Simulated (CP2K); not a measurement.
**PM3 run of C2H9AlSn (SMILES [CH3][Al]([CH3])[SnH3])**

What is the vertical singlet–triplet gap of C2H9AlSn at PM3? The job is set up through an ASE script.

The calculation is run with CP2K 2026.2.

4 further runs of the same task are left out: 1 that didn't finish, 3 set aside as unsound or not needed.

## 1. The molecule

C2H9AlSn: 13 atoms, total charge 0, spin state singlet. As SMILES, `[CH3][Al]([CH3])[SnH3]`. The shape comes from a force field and isn't a relaxed structure.

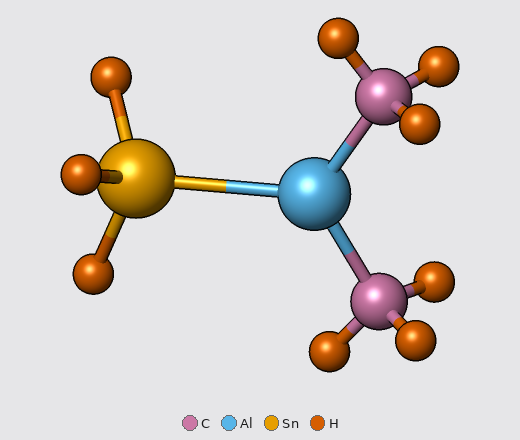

Viewed from a chosen angle; carbon pink, aluminium blue, tin amber, hydrogen orange.

## 2. Energy and gradient at PM3

molecule.xyz reads:

```xyz
13

C     -0.533000     1.836500    -0.780300
Al     0.073400     0.211900     0.071600
C      1.380400     0.319500     1.529600
Sn    -0.747400    -2.121700    -0.735700
H     -1.312700     1.613900    -1.600500
H     -1.069600     2.539700    -0.032000
H      0.300200     2.427600    -1.239500
H      1.030700     0.925000     2.376500
H      1.658600    -0.689500     1.936200
H      2.337200     0.810800     1.194000
H     -1.984700    -1.895600    -2.007000
H     -1.582100    -2.938100     0.624400
H      0.469500    -3.074800    -1.322600
```

run.py reads:

```python
import numpy as np
from ase.io import read
from ase.calculators.cp2k import CP2K

atoms = read("molecule.xyz")
atoms.set_cell([14.3, 15.6, 14.4])
atoms.center()
template = """
&FORCE_EVAL
  METHOD QUICKSTEP
  &DFT
    &QS
      METHOD PM3
      EPS_DEFAULT 1.0E-10
      &SE
        &COULOMB
          CUTOFF [angstrom] 50
          RC_RANGE [angstrom] 0
        &END COULOMB
        &EXCHANGE
          CUTOFF [angstrom] 50
          RC_RANGE [angstrom] 0
        &END EXCHANGE
      &END SE
    &END QS
    &POISSON
      PERIODIC NONE
      POISSON_SOLVER ANALYTIC
    &END POISSON
    # self-consistent field
    &SCF
      SCF_GUESS ATOMIC
      EPS_SCF 1.0E-07
      MAX_SCF 40
      &OT
        MINIMIZER DIIS
        PRECONDITIONER FULL_ALL
      &END OT
      &OUTER_SCF
        EPS_SCF 1.0E-07
        MAX_SCF 10
      &END OUTER_SCF
    &END SCF
    # extra output
    &PRINT
      &MOMENTS
        PERIODIC F
        REFERENCE COM
        MAX_MOMENT 1
      &END MOMENTS
      &MO_CUBES
        NLUMO 3
        NHOMO -1
        WRITE_CUBE F
      &END MO_CUBES
      &HIRSHFELD OFF
      &END HIRSHFELD
    &END PRINT
  &END DFT
  &SUBSYS
  &END SUBSYS
&END FORCE_EVAL
"""
calculator = CP2K(command="cp2k.psmp -s", label="qs", inp=template, basis_set=None, basis_set_file=None, potential_file=None, pseudo_potential=None, xc=None, cutoff=None, max_scf=None, charge=None, uks=False,
            force_eval_method=None, print_level="LOW", poisson_solver=None, stress_tensor=False)
atoms.calc = calculator
print("E / eV:", round(atoms.get_potential_energy(), 6))
forces = atoms.get_forces()
print(np.array2string(forces, precision=5, suppress_small=True))
print("largest force / (eV/A): %.4f" % np.linalg.norm(forces, axis=1).max())
```

Started as:

```bash
$ OMP_NUM_THREADS=1 python run.py
```

What it wrote:

```text
E / eV: -505.436701
[[-1.47936  0.57365 -0.32779]
 [ 0.67585  1.06119  0.50303]
 [ 0.68174 -0.53401 -0.10406]
 [-2.28964  0.49091  0.55657]
 [ 1.37777  0.333    1.33069]
 [ 1.0001  -1.33077 -1.08451]
 [-0.67661 -0.72149  0.48387]
 [-0.21766 -0.17252 -0.37699]
 [-0.38129  0.97261 -0.53531]
 [-1.0407  -0.51959  0.00392]
 [ 0.98613 -0.22293  0.97063]
 [ 0.72527  0.61234 -1.12727]
 [ 0.63838 -0.5424  -0.29276]]
largest force / (eV/A): 2.4069
```

qs.out:

```text
CP2K| version string:                                       CP2K version 2026.2
 CP2K| Input file name                                                    qs.inp

[... 16 lines left out ...]
 *** WARNING in qs_kind_types.F:2264 :: Information provided in the input ***
[... 8 lines left out ...]
 *** WARNING in qs_kind_types.F:2264 :: Information provided in the input ***
[... 86 lines left out ...]
  Heat of formation [kcal/mol]:                                50.02391459346717
[... 22 lines left out ...]
  *** SCF run converged in    13 steps ***
[... 11 lines left out ...]
  outer SCF iter =    2 RMS gradient =   0.32E-07 energy =        -18.5744578133
[... 3 lines left out ...]
 SE_DIPOLE| Moment [a.u.]          -0.25536145      -1.17311974      -0.41828188
[... 3 lines left out ...]
 *** WARNING in qs_scf_post_se.F:140 :: Printing of MO cube files not ***
[... 28 lines left out ...]
 -------------------------------------------------------------------------------
```

It took 0.99 s on 1 thread of Arm Neoverse V2, shared host.

## 3. The triplet

molecule.xyz is that of step 2.

calc.py reads:

```python
import numpy as np
from ase.io import read
from ase.calculators.cp2k import CP2K

atoms = read("molecule.xyz")
atoms.set_cell([14.3, 15.6, 14.4])
atoms.center()
inp = """
&FORCE_EVAL
  METHOD QUICKSTEP
  &DFT
    MULTIPLICITY 3
    UKS T
    &QS
      METHOD PM3
      EPS_DEFAULT 1.0E-10
      &SE
        &COULOMB
          CUTOFF [angstrom] 50
          RC_RANGE [angstrom] 0
        &END COULOMB
        &EXCHANGE
          CUTOFF [angstrom] 50
          RC_RANGE [angstrom] 0
        &END EXCHANGE
      &END SE
    &END QS
    &POISSON
      PERIODIC NONE
      POISSON_SOLVER ANALYTIC
    &END POISSON
    &SCF
      SCF_GUESS ATOMIC
      EPS_SCF 1.0E-07
      MAX_SCF 100
      ADDED_MOS 2
      &DIAGONALIZATION
        ALGORITHM STANDARD
      &END DIAGONALIZATION
      &MIXING
        METHOD DIRECT_P_MIXING
        ALPHA 0.4
      &END MIXING
    &END SCF
    &PRINT
      &MOMENTS
        PERIODIC F
        REFERENCE COM
        MAX_MOMENT 1
      &END MOMENTS
      &MO ON
        ENERGIES T
        OCCUPATION_NUMBERS T
        NDIGITS 6
        &EACH
          QS_SCF 0
        &END EACH
        ADD_LAST NUMERIC
      &END MO
      &HIRSHFELD OFF
      &END HIRSHFELD
    &END PRINT
  &END DFT
  &SUBSYS
  &END SUBSYS
&END FORCE_EVAL
"""
calculator = CP2K(command="cp2k.psmp -s", label="molecule", inp=inp, basis_set=None, basis_set_file=None, potential_file=None, pseudo_potential=None, xc=None, cutoff=None, max_scf=None, charge=None, uks=False,
            force_eval_method=None, print_level="LOW", poisson_solver=None, stress_tensor=False)
atoms.calc = calculator
e = atoms.get_potential_energy()
f = atoms.get_forces()
print(f"energy = {e:.6f} eV")
print("forces (eV/angstrom):")
for s, v in zip(atoms.get_chemical_symbols(), f):
    print(f"{s:2s} {v[0]:10.5f} {v[1]:10.5f} {v[2]:10.5f}")
```

Started as:

```bash
$ OMP_NUM_THREADS=1 python calc.py
```

What it wrote:

```text
energy = -504.674425 eV
forces (eV/angstrom):
C    -1.28666    0.85695   -0.19398
Al    0.74113    1.56088    0.71698
C     0.75798   -0.23924   -0.10032
Sn   -2.63553   -0.79632    0.11252
H     1.37417    0.29133    1.33412
H     0.99228   -1.26085   -1.18827
H    -0.78535   -0.62915    0.45381
H    -0.10376   -0.19895   -0.33056
H    -0.39442    0.95480   -0.54469
H    -1.00915   -0.53849    0.13572
H     0.99405   -0.16764    0.97848
H     0.72826    0.66572   -1.09061
H     0.62701   -0.49905   -0.28320
```

molecule.out:

```text
CP2K| version string:                                       CP2K version 2026.2
 CP2K| Input file name                                              molecule.inp

[... 19 lines left out ...]
 *** WARNING in qs_kind_types.F:2264 :: Information provided in the input ***
[... 5 lines left out ...]
 *** WARNING in qs_kind_types.F:2264 :: Information provided in the input ***
[... 109 lines left out ...]
  *** SCF run converged in    47 steps ***
[... 9 lines left out ...]
  Heat of formation [kcal/mol]:                                67.58886242878461
[... 26 lines left out ...]
 SE_DIPOLE| Moment [a.u.]           0.12929105       0.24513675       0.09385710
[... 1 line left out ...]
 SE_DIPOLE| Derivative [a.u.]       0.00000000       0.00000000       0.00000000
[... 27 lines left out ...]
 -------------------------------------------------------------------------------
```

Run time: 0.78 s. Hardware: 1 thread of Arm Neoverse V2, shared host.

## 4. Summary of results

At PM3:

| quantity | value |
| --- | --- |
| singlet: total energy | -18.57446 Eh |
| singlet: dipole moment | 3.23 D |
| singlet: heat of formation | 50.0 kcal/mol |
| triplet: total energy | -18.54644 Eh |
| triplet: dipole moment | 0.74 D |
| triplet: HOMO energy (highest over α and β) | -9.42 eV |
| triplet: LUMO energy (lowest over α and β) | -3.08 eV |
| triplet: heat of formation | 67.6 kcal/mol |
| vertical energy of the triplet above the singlet | 0.762 eV |

**Reading.** At this shape the triplet lies 0.76 eV (17.6 kcal/mol) above the singlet.
